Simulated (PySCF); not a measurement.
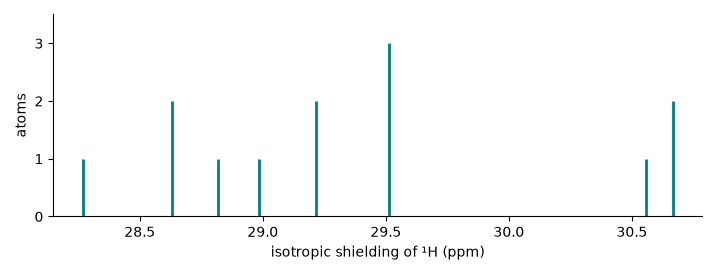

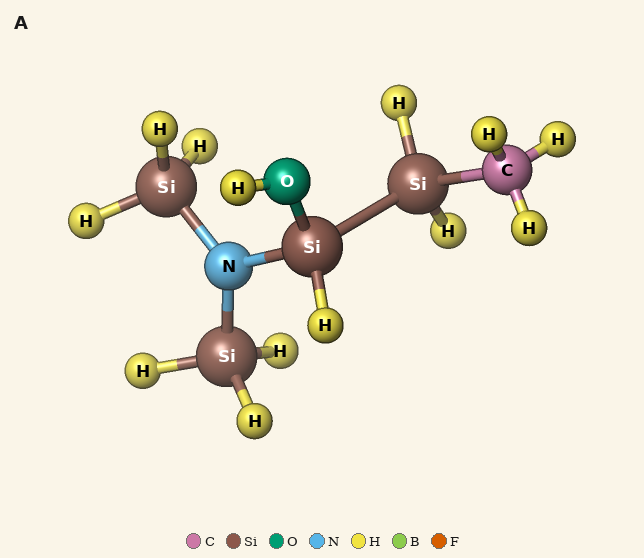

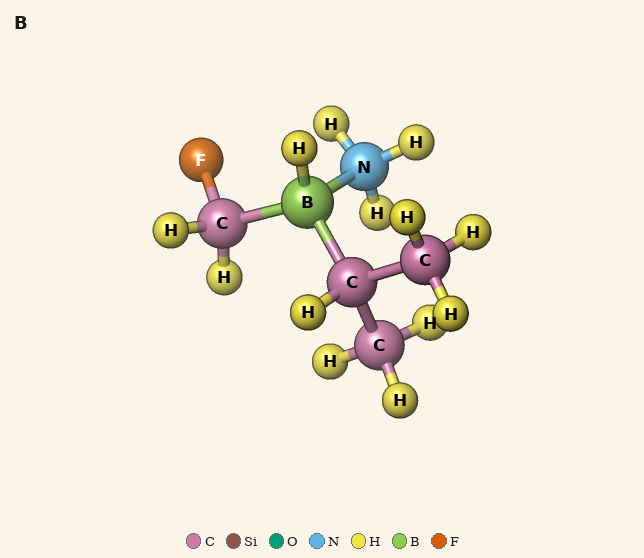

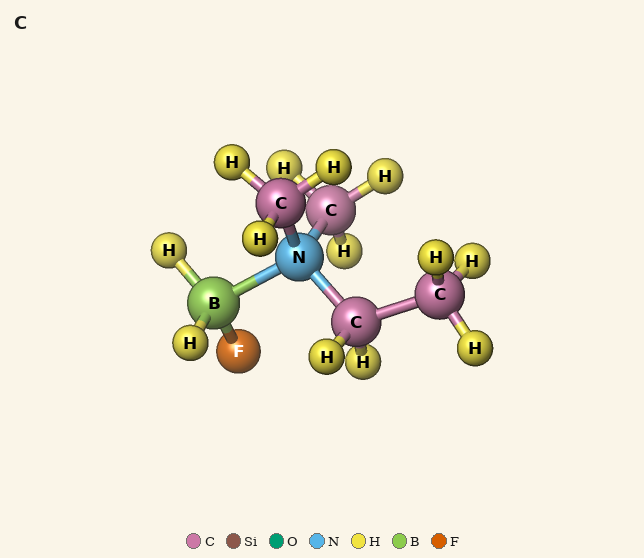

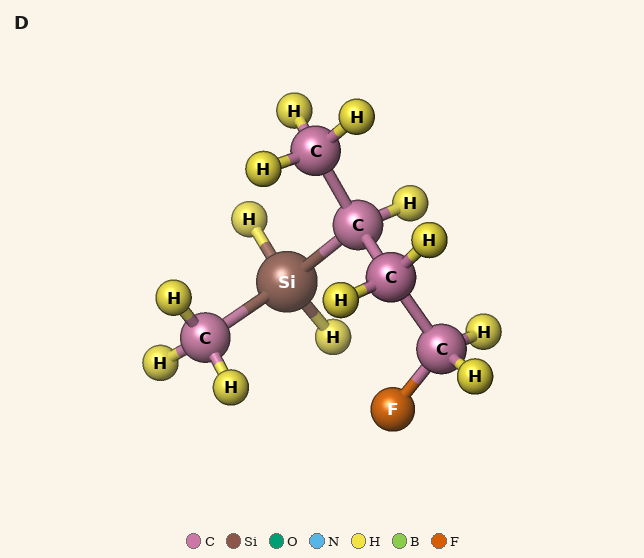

The sticks are computed shieldings of one of the molecules, for one fixed geometry (GFN2-xTB) with near-equal lines merged to their mean. Low shielding means a high chemical shift. Method: GIAO PBE0/pcSseg-1 NMR shielding, non-relativistic, gas phase (PySCF 2.14.0).

Match the spectrum to a structure.

C, `CC[N+](C)(C)[BH2-]F`. Its 13 H atoms give lines at 28.27, 28.63 (2 atoms), 28.82, 28.98, 29.22 (2 atoms), 29.51 (3 atoms), 30.56, 30.67 (2 atoms) ppm.

The geometry is semi-empirical. Around B, Si such bond lengths and angles can be off by a tenth of an ångström or more and by several degrees, and values that hang on the shape move with them.

Time and hardware: 4 timed runs behind this (PBE0/pcSseg-1 NMR shielding; inputs of 20 atoms) took 31 to 52 s of wall time each, on one thread of Arm Neoverse V1. The hosts were shared, so the times are rough.
